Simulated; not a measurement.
## Electronic structure of C2H7AlO2 in real space

The calculation's input:

```
crystal:
  periodic: [false, false, false]
  atoms:
    - {symbol: C, position_ang: [-1.929809, -0.759707, 0.109302]}
    - {symbol: O, position_ang: [-0.755220, -1.417920, 0.466641]}
    - {symbol: Al, position_ang: [0.904015, -1.171026, 0.536706]}
    - {symbol: O, position_ang: [1.655745, 0.254709, 0.066599]}
    - {symbol: C, position_ang: [1.356354, 1.512363, -0.452335]}
    - {symbol: H, position_ang: [-2.421375, -1.282520, -0.718224]}
    - {symbol: H, position_ang: [-1.756806, 0.277473, -0.203272]}
    - {symbol: H, position_ang: [-2.625719, -0.743808, 0.954836]}
    - {symbol: H, position_ang: [1.801166, -2.336553, 1.070395]}
    - {symbol: H, position_ang: [1.911716, 1.679297, -1.381439]}
    - {symbol: H, position_ang: [1.648086, 2.294811, 0.256509]}
    - {symbol: H, position_ang: [0.288846, 1.637780, -0.671620]}
basis:
  gaussian: {orbitals: def2-TZVPP}
hamiltonian: {xc: pbe0, dispersion: d4}
output: {orbitals: {seedname: orbitals}}
```

Run with:

```sh
dft run in.yaml --threads 4 --pin off --events-out ev --progress --plain --max-ram 10444MiB
```

Geometry: PBE0-D4/def2-TZVP.

All numbers below come from RKS PBE0-D4/def2-TZVPP.

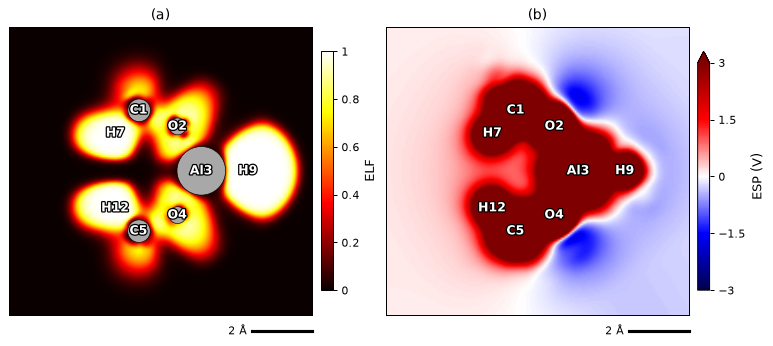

Figure 1. (a) ELF; (b) molecular electrostatic potential on the plane of atoms Al3, O4 and C5. Grey discs cover the atomic cores in the ELF map.

Interpret the plot.

Answer.
- The section cuts through C, O, Al and H sites.
- C–O (1.39 Å): the ELF peaks at about 0.85 between the atoms: a shared but strongly polarised pair.
- Al–O (1.68 Å): the ELF peaks at about 0.85 in the valence shell of O, 0.6 Å from its nucleus, and is about 0.45 at the midpoint.
- C–H (1.10 Å): the ELF climbs to about 1 towards the hydrogen, as it does in any bond to H; a covalent bond by its length.
- Al–H (1.56 Å): the ELF climbs to about 1 towards the hydrogen.
- The ELF also peaks beside O4 and O2, away from the bonds: lone-pair regions.
- In this plane, outside the dense part of the molecule, the potential is most negative (−1.6 V) near O2 and O4.

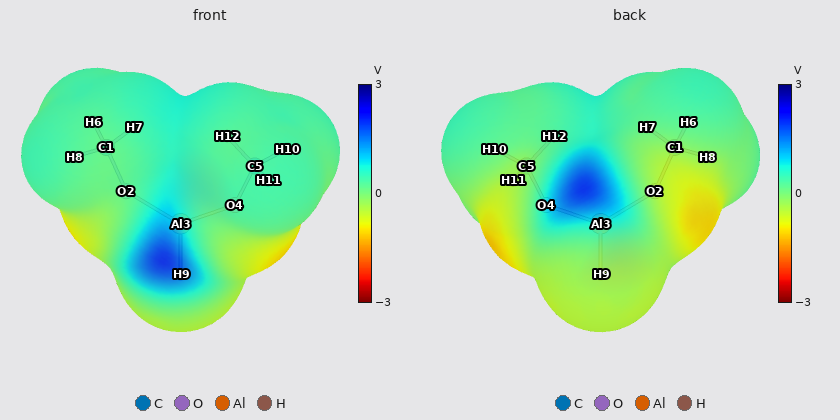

Figure 2. The electrostatic potential painted on the density surface at 0.001 e/bohr³, seen from the front and from behind; red is negative and blue positive.

Describe the electrostatic potential map.

Answer. The most negative region (about −1.1 V) lies over O2 and O4, the most positive (about +2.0 V) over Al3.

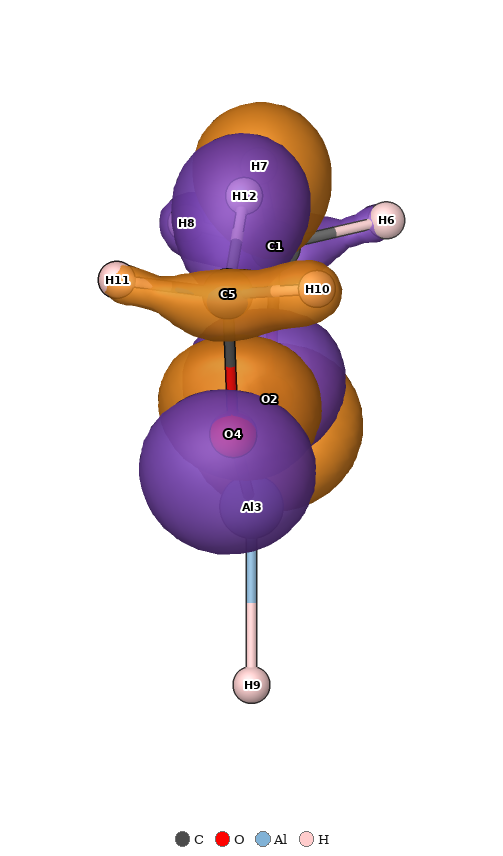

Figure 3. The HOMO at ±0.15 Å⁻³ᐟ² (orange and purple are the two phases), seen at an oblique angle.

What is the character of this orbital?

Answer. By Hirshfeld shares it lies mainly on O2 (about 30 %), O4 (about 30 %), C1 (about 10 %) and C5 (about 10 %). Its energy is −7.97 eV.

The PBE0-D4/def2-TZVPP single point behind this (12 atoms in its input) took 2.4 s (wall time) on 4 threads of Arm Neoverse V2. The host was shared with other jobs. The program was a development build.
